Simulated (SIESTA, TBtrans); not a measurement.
# Transport through 5 layers of VN(001) between V(100) leads (relaxed at zero bias, lead layers held), part 3 of 3

Aim: how much does the transmission of 5 layers of VN(001) between V(100) leads (relaxed at zero bias, lead layers held) hang on the level of theory, and what does each level cost? The current runs along the third cell vector; the first and last atoms are layers of the leads.

SIESTA 5.4.2 and TBtrans 5.4.2; PBE, numerical atomic orbitals (DZP), PseudoDojo norm-conserving files converted to PSML; other levels are named step by step (the session's first sound run).

So far, conductance (G₀): step 5 (T(E) at 0 V, case PBE, DZP, periodic) 0.530. Also open channels of the lead: step 5 2.54.

### Step 6. Self-consistent junction, 0 V, case basis SZP

This step: PBE, numerical atomic orbitals (SZP), PseudoDojo norm-conserving files converted to PSML; periodic run of the junction (SIESTA 5.4.2).

Changed here: basis SZP. A smaller basis is cheaper as a rule and a larger one more complete; the conductance shows what that is worth. The electrode was run again at this level first.

Input file DEV.fdf:

```
SystemLabel DEV
NumberOfAtoms 27
NumberOfSpecies 2
%block ChemicalSpeciesLabel
  1 23 V
  2 7 N
%endblock ChemicalSpeciesLabel
LatticeConstant 1.0 Ang
%block LatticeVectors
  2.990000 0.000000 0.000000
  0.000000 2.990000 0.000000
  0.000000 0.000000 36.240000
%endblock LatticeVectors
AtomicCoordinatesFormat Ang
%block AtomicCoordinatesAndAtomicSpecies
  0.000000 0.000000 0.747500 1
  1.495000 1.495000 2.242500 1
  0.000000 0.000000 3.737500 1
  1.495000 1.495000 5.232500 1
  0.000000 0.000000 6.727500 1
  1.495000 1.495000 8.222500 1
  0.000000 0.000000 9.791625 1
  1.495000 1.495000 11.292324 1
  1.495000 1.495000 13.217446 2
  0.000000 -0.000000 13.284514 1
  -0.000000 0.000000 15.304510 2
  1.495000 1.495000 15.257666 1
  1.495000 1.495000 17.374659 2
  -0.000000 0.000000 17.374009 1
  -0.000000 0.000000 19.440013 2
  1.495000 1.495000 19.487526 1
  1.495000 1.495000 21.524112 2
  0.000000 0.000000 21.460424 1
  1.495000 1.495000 23.449326 1
  -0.000000 0.000000 24.942540 1
  1.495000 1.495000 26.474454 1
  0.000000 0.000000 28.017500 1
  1.495000 1.495000 29.512500 1
  0.000000 0.000000 31.007500 1
  1.495000 1.495000 32.502500 1
  0.000000 0.000000 33.997500 1
  1.495000 1.495000 35.492500 1
%endblock AtomicCoordinatesAndAtomicSpecies
XC.Functional GGA
XC.Authors PBE
PAO.BasisSize SZP
PAO.EnergyShift 0.01 Ry
PAO.SplitNorm 0.15
Mesh.Cutoff 300 Ry
ElectronicTemperature 300 K
Spin non-polarized
MaxSCFIterations 200
SCF.MustConverge true
SCF.DM.Tolerance 0.0001
SCF.H.Tolerance 0.001 eV
SCF.Mixer.Method Pulay
SCF.Mixer.Weight 0.05
SCF.Mixer.History 10
WriteMullikenPop 1
%block kgrid.MonkhorstPack
  10 0 0 0.0
  0 10 0 0.0
  0 0 2 0.0
%endblock kgrid.MonkhorstPack
%block TS.Elecs
  Left
  Right
%endblock TS.Elecs
%block TS.Elec.Left
  HS ELEC.TSHS
  DM-init bulk
  chemical-potential Left
  semi-inf-direction -A3
  electrode-position 1
  bulk true
  Eta 0.0001 eV
  Out-of-core true
  tbt.Out-of-core false
%endblock TS.Elec.Left
%block TS.Elec.Right
  HS ELEC.TSHS
  DM-init bulk
  chemical-potential Right
  semi-inf-direction +A3
  electrode-position end -1
  bulk true
  Eta 0.0001 eV
  Out-of-core true
  tbt.Out-of-core false
%endblock TS.Elec.Right
%block TS.ChemPots
  Left
  Right
%endblock TS.ChemPots
%block TS.ChemPot.Left
  mu V/2
  contour.eq
    begin
      C-Left
      T-Left
    end
%endblock TS.ChemPot.Left
%block TS.Contour.C-Left
  part circle
  from -90.0 eV + V/2 to -10 kT + V/2
  points 40
  method g-legendre
%endblock TS.Contour.C-Left
%block TS.Contour.T-Left
  part tail
  from prev to inf
  points 10
  method g-fermi
%endblock TS.Contour.T-Left
%block TS.ChemPot.Right
  mu -V/2
  contour.eq
    begin
      C-Right
      T-Right
    end
%endblock TS.ChemPot.Right
%block TS.Contour.C-Right
  part circle
  from -90.0 eV - V/2 to -10 kT - V/2
  points 40
  method g-legendre
%endblock TS.Contour.C-Right
%block TS.Contour.T-Right
  part tail
  from prev to inf
  points 10
  method g-fermi
%endblock TS.Contour.T-Right
TS.Elecs.Neglect.Principal true
TS.Contours.Eq.Pole 2.5 eV
%block TS.Contours.nEq
  neq
%endblock TS.Contours.nEq
%block TS.Contour.nEq.neq
  part line
  from -|V|/2 - 5 kT to |V|/2 + 5 kT
  delta 0.02 eV
  method mid-rule
%endblock TS.Contour.nEq.neq
Diag.ParallelOverK true
SaveElectrostaticPotential true
DM.UseSaveDM true
SolutionMethod diagon
TS.HS.Save true
```

The run is started by

```
$ OMP_NUM_THREADS=1 mpirun -n 4 siesta DEV.fdf > szp.scf0.out
```

The program printed:

```text
[...]
initatomlists: Number of atoms, orbitals, and projectors:     27   331   436
siesta: k-grid: Number of k-points = 116
Attempting to read DM from file... Failed...
InitMesh: MESH = 32 x 32 x 384 = 393216
[...]
iscf     Eharris(eV)        E_KS(eV)     FreeEng(eV)     dDmax    Ef(eV) dHmax(eV)
[...]
scf:   53   -45583.442277   -45583.442276   -45583.518953  0.000014 -5.804520  0.003903
   scf:   54   -45583.442270   -45583.442274   -45583.518953  0.000057 -5.804621  0.006822
   scf:   55   -45583.442281   -45583.442278   -45583.518954  0.000031 -5.804535  0.001865
   scf:   56   -45583.442275   -45583.442277   -45583.518954  0.000010 -5.804560  0.000852
[...]
SCF Convergence by DM+H criterion
max |DM_out - DM_in|         :     0.0000103118
max |H_out - H_in|      (eV) :     0.0008521419
SCF cycle converged after 56 iterations
siesta:         Total =  -45583.442277
siesta:         Fermi =      -5.804560
Job completed
```

Run time: 4.2 min. Hardware: 4 MPI ranks of Arm Neoverse V2, shared host; peak memory 1.1 GiB.

Numbers from this step:

```yaml
free_energy: -45583.5190 eV
fermi_energy: -5.805 eV
orbitals: 331
lead_step: 0.02832 eV
```

The potential energy less E_F, planar mean oscillates, so the rows of the table below give means over windows of 1.51 Å about each position, cut where the curve ends. Its first 14 maxima inside the range that stand out by 2 % of the span (Å: eV): 1.4: -6.63, 3.0: -6.42, 4.4: -6.49, 5.9: -6.44, 7.5: -6.42, 9.0: -5.46, 10.5: -6.46, 12.2: -2.29, 14.3: -3.18, 16.3: -2.24, 18.4: -2.28, 20.4: -3.39, 22.5: -2.21, 24.2: -6.49. Its first 14 minima: 0.8: -21.0, 2.3: -21.0, 3.8: -20.9, 5.2: -20.9, 6.8: -20.7, 8.2: -20.9, 9.8: -20.8, 11.3: -20.8, 13.3: -30.0, 15.2: -29.5, 17.4: -30.1, 19.4: -30.1, 21.5: -30.0, 23.5: -20.8.

Electrostatic, planar mean. Table of potential energy less E_F, planar mean by z; means over each step:

| z (Å) | potential energy less E_F, planar mean (eV) |
| --- | --- |
| 0.76 | -13.0 |
| 2.27 | -13.0 |
| 3.78 | -13.0 |
| 5.29 | -13.0 |
| 6.80 | -13.0 |
| 8.31 | -12.7 |
| 9.82 | -12.7 |
| 11.33 | -12.4 |
| 12.84 | -14.7 |
| 14.35 | -9.89 |
| 15.86 | -13.0 |
| 17.37 | -17.1 |
| 18.88 | -12.8 |
| 20.39 | -9.84 |
| 21.90 | -15.0 |
| 23.41 | -12.4 |
| 24.92 | -12.8 |
| 26.43 | -12.7 |
| 27.94 | -12.8 |
| 29.45 | -13.0 |
| 30.96 | -13.0 |
| 32.47 | -13.0 |
| 33.98 | -13.0 |
| 35.49 | -13.4 |

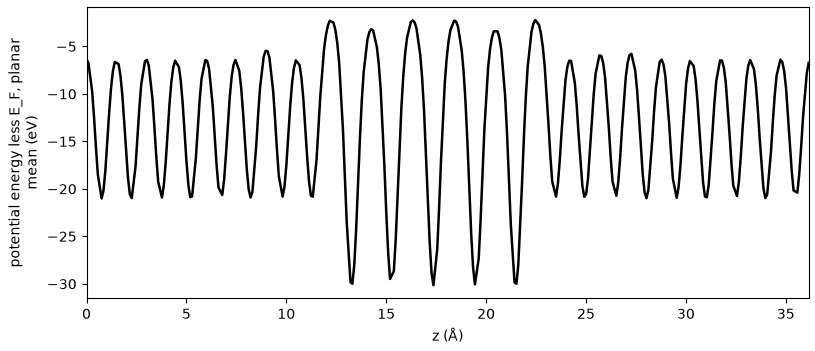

Potential energy less E_F, planar mean against z.

Counted from each run's Fermi level, the end layer's on-site energies lie 0.028 eV from those of the bulk electrode, a small step on average.

### Step 7. Transmission at zero bias, case basis SZP

This step: PBE, numerical atomic orbitals (SZP), PseudoDojo norm-conserving files converted to PSML; Hamiltonian of the periodic cell between leads' self-energies (TBtrans 5.4.2).

Input file TBT.fdf:

```
TS.Voltage 0 eV
TBT.HS DEV.TSHS
%block TBT.k
  18 0 0 0.0
  0 18 0 0.0
  0 0 1 0.0
%endblock TBT.k
%block TBT.Contour.line
  from -1.02 eV to 1.02 eV
  delta 0.04 eV
  method mid-rule
%endblock TBT.Contour.line
TBT.T.Bulk true
TBT.DOS.Gf true
TBT.T.Eig 0
TBT.Elecs.Eta 0.0001 eV
%include DEV.fdf
```

The run is started by

```
$ OMP_NUM_THREADS=1 mpirun -n 4 tbtrans TBT.fdf > szp.tbt0.out
```

The program printed:

```text
[set-up: chosen lines alone; mixer, timer, moment and ruler lines and repeats of a warning are left out throughout]
                           *  WELCOME TO TBtrans  *
reinit: Reading from file TBT.fdf
reinit: System Label: DEV
tbt: Number of transport k-points = 164
tbt: Electronic temperature (reference)             =  300.0000 K
tbt: No applied bias
tbt:           >> Electrodes <<
tbt: >> Left
tbt:   Chemical shift                               =    0.000000 eV
tbt:   Electronic temperature                       =  300.000000 K
[...]
tbt:   Chemical shift                               =    0.000000 eV
tbt:   Electronic temperature                       =  300.000000 K
tbt:   Electrode self-energy imaginary Eta          =  0.1000E-03 eV
ts:              >> TBtrans contour <<
 Left principal cell is perfect!
 Right principal cell is perfect!
Region (15): [A]-device
  [ 7 -- 21 ]
  [ 1 -- 6 ]
  [ 22 -- 27 ]
  [ 18 -- 21 ]
Region (3): [TRI] device region
tbt: [memory] sum of electrode and sparse: 8.466 MB
tbt: Estimated file size of DEV.TBT.nc: 10.667 MB
[...]
Currents (ensure entire Fermi function window):
Left -> Right, V [V] / I [A]:  0.00000     V /  0.00000     A
Left -> Right, V [V] / P [W]:  0.00000     V /  0.00000     W
```

The job ended after 94 s (4 MPI ranks; peak memory 0.21 GiB).

This step gave:

```yaml
transmission_at_the_fermi_level: 0.5314
open_channels_of_the_lead: 2.562
conductance: 0.5166 G₀
conductance_per_area: 4.48e14 S/m²
```

One spin. Table of transmission by energy, zero at the Fermi level:

| energy (eV) | transmission |
| --- | --- |
| -1.000 | 0.314 |
| -0.840 | 0.255 |
| -0.680 | 0.201 |
| -0.520 | 0.267 |
| -0.400 | 0.254 |
| -0.240 | 0.306 |
| -0.080 | 0.526 |
| 0.000 | 0.531 |
| 0.040 | 0.531 |
| 0.080 | 0.456 |
| 0.240 | 0.379 |
| 0.320 | 0.462 |
| 0.400 | 0.245 |
| 0.520 | 0.126 |
| 0.680 | 0.221 |
| 0.800 | 0.209 |
| 0.840 | 0.180 |
| 1.000 | 0.145 |

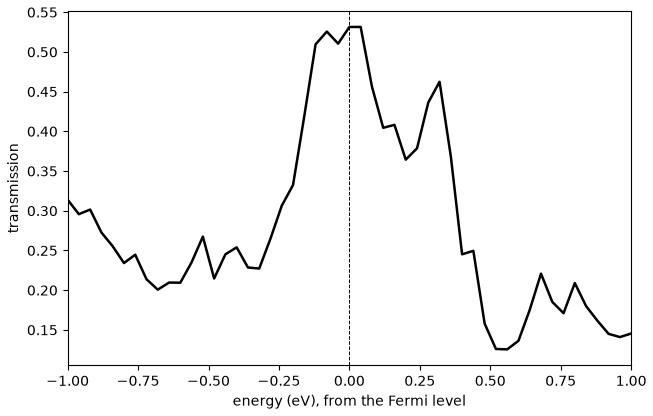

Transmission against energy.

The conductance is 0.517 G0, 2.6 % under that of the case PBE, DZP, periodic. Per area that is a resistance of 0.00223 Ω µm², or 1.77 fΩ m² once the contact resistance of the lead's 2.504 channels (thermal mean) is taken off.

### Step 8. The ladder of levels

This step: transmission of one junction over levels of basis, functional and code, with cost (SIESTA post-processed).

The levels are set side by side. They share one geometry, unless a row names other leads, so they differ by the settings that each row names.

Times from shared hosts. Ladder, by row:

| level | program | T at E_F, sum over listed spins | conductance (G0) | r.m.s. of T(E) from the first row | core-minutes, all zero-bias steps |
| --- | --- | --- | --- | --- | --- |
| PBE, DZP, periodic | TBtrans | 0.5444 | 0.5302 | 0 | 62.56 |
| basis SZP | TBtrans | 0.5314 | 0.5166 | 0.03222 | 23.8 |

1e-10 stands for smaller values and for energies where a level's lead has no channel. Table of transmission by energy, zero at the Fermi level:

| energy (eV) | PBE, DZP, periodic | basis SZP |
| --- | --- | --- |
| -1.000 | 0.326 | 0.314 |
| -0.880 | 0.329 | 0.273 |
| -0.760 | 0.252 | 0.245 |
| -0.640 | 0.227 | 0.210 |
| -0.560 | 0.270 | 0.235 |
| -0.520 | 0.261 | 0.267 |
| -0.400 | 0.284 | 0.254 |
| -0.280 | 0.268 | 0.265 |
| -0.160 | 0.458 | 0.419 |
| -0.040 | 0.542 | 0.510 |
| 0.000 | 0.544 | 0.531 |
| 0.040 | 0.532 | 0.531 |
| 0.160 | 0.376 | 0.408 |
| 0.280 | 0.410 | 0.436 |
| 0.400 | 0.243 | 0.245 |
| 0.520 | 0.119 | 0.126 |
| 0.640 | 0.242 | 0.175 |
| 0.760 | 0.209 | 0.171 |
| 0.880 | 0.217 | 0.162 |
| 1.000 | 0.170 | 0.145 |

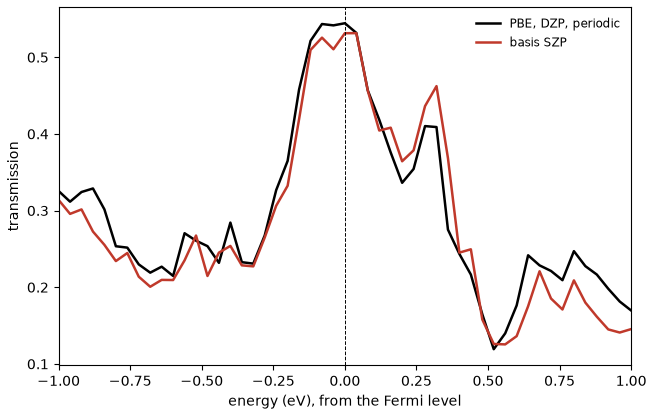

Transmission, plotted against energy.

### Step 9. Outcome

| Property | Result |
| --- | --- |
| conductance, PBE, DZP, periodic | 0.530 G₀ |
| conductance, basis SZP | 0.517 G₀ |
| largest force component left on a free atom in the relaxation shown, at its settings | 0.0986 eV/Å |

In words: The conductance is 0.530 G0 by PBE, DZP, periodic and spans 0.517 (basis SZP) to 0.530 G0 (PBE, DZP, periodic) over the 2 levels of the ladder counted here; side tests aren't counted. So the choice hardly matters here. In the case PBE, DZP, periodic the junction passes 21 % of what the lead's channels allow. Among rungs that give a conductance the cost spans 24 to 63 core-minutes on shared hosts, where costs within about 30 % count as alike and the number of cycles enters too; among the ladder's rungs the cheapest within 10 % of the conductance by PBE, DZP, periodic is basis SZP, a match at the Fermi level that need not hold over the whole curve. In the case PBE, DZP, periodic T(E) doesn't run one way near the Fermi level; it lies from 0.46 to 0.54 within 0.08 eV. The transverse mesh and the energy step were not refined, so the conductance is not shown to be converged. The film is strained to the lead's lattice, with one termination and registry. Of the session's 8 records, 1 is not shown: repeated electrode runs and relaxations, cycles of the same form as earlier ones, some side tests of settings, or summaries that rest on unsound runs.

[Logs are printed without paths, hosts, clocks, repeated set-up lines and the standing remarks that a program may print on its own settings, such as how far it seeks lower states.]

[Hosts, paths, dates, database ids (printed as entryN), source tags and the programs' standing remarks are cut or masked in the printed files.]

[The hand estimate by Mott's formula is printed only where it lies within 25 % of the full integral.]
